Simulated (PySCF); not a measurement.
Run report: SiH$_{2}$O, single-point calculation

SiH$_{2}$O, multiplicity 3, SMILES O=[SiH2], computed with HF/aug-cc-pVDZ, UHF (PySCF 2.14.0).

The geometry is that of the parent species in another charge or spin state. The geometry comes from this level: PBE0-D4/def2-TZVP.

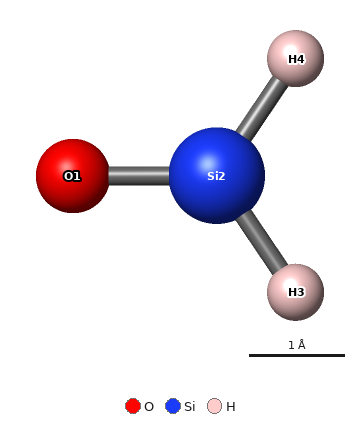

*The structure as given in the input (ball-and-stick view, seen on its broad side; atoms are numbered from 1 in the order of the input).*

Bond lengths as drawn: H–Si 1.49 Å and O–Si 1.52 Å.

Key numbers

| quantity | value |
| --- | --- |
| outcome | converged |
| total energy | −364.842661 hartree |
| basis functions | 68 |
| ⟨S²⟩ | 2.021 |
| dipole moment | 0.26 D |
| hardware | 1 thread of Intel Xeon (Sapphire Rapids), 16 GiB of memory available, shared host |
| wall time | 0.99 s |
| peak memory | 0.14 GiB |

The input (calc.py)
```python
from pyscf import gto

mol = gto.Mole()
mol.atom = '''
O     -0.535170     0.781402     2.776953
Si    -0.012661     0.018519     0.065951
H      0.831291    -2.543571    -0.710915
H     -0.283459     1.743650    -2.132178
'''
mol.verbose = 3
mol.unit = 'bohr'
mol.basis = 'aug-cc-pvdz'
mol.spin = 2
mol.max_memory = 1860
mol.build()

mf = mol.UHF()
mf.conv_tol = 0.0001
mf.kernel()

e_final = mf.e_tot
print('E(%s) = %.9f' % ('HF', e_final))
```

Launched with:
```bash
OMP_NUM_THREADS=1 python calc.py
```

The program's output
```
WARN: HOMO -0.0391043353077416 >= LUMO -0.364483455857428

converged SCF energy = -364.842661184792  <S^2> = 2.0208598  2S+1 = 3.0138745
E(HF) = -364.842661185
```
